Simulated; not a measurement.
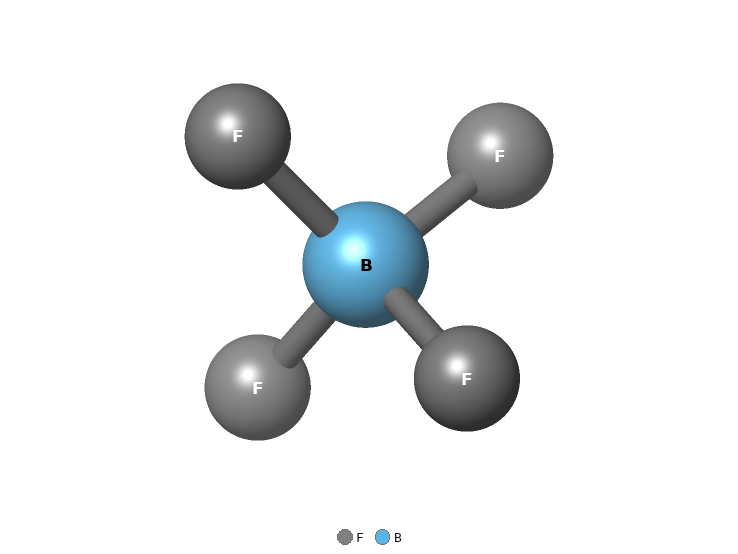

The picture shows a molecular structure as a ball-and-stick model. Every bond is drawn as one stick, whatever its order.

Charge −1, singlet. Computed geometry: PBE-D4/def2-SVPD optimisation. No frequency run is at hand to confirm it as a minimum.

Q: What is the molecular formula?

A: BF₄⁻, 5 atoms: 1 boron and 4 fluorine.

Q: How many sets of symmetry-equivalent atoms are there?

A: 2: 4 F, 1 B.

Q: How many bonds of each kind are drawn?

A: 4 B–F. Sticks follow a distance rule.

The run behind this (5 atoms in its input) needed 27 s of wall time on 2 threads of Arm Neoverse V2. The host was shared with other jobs. The program was a development build.
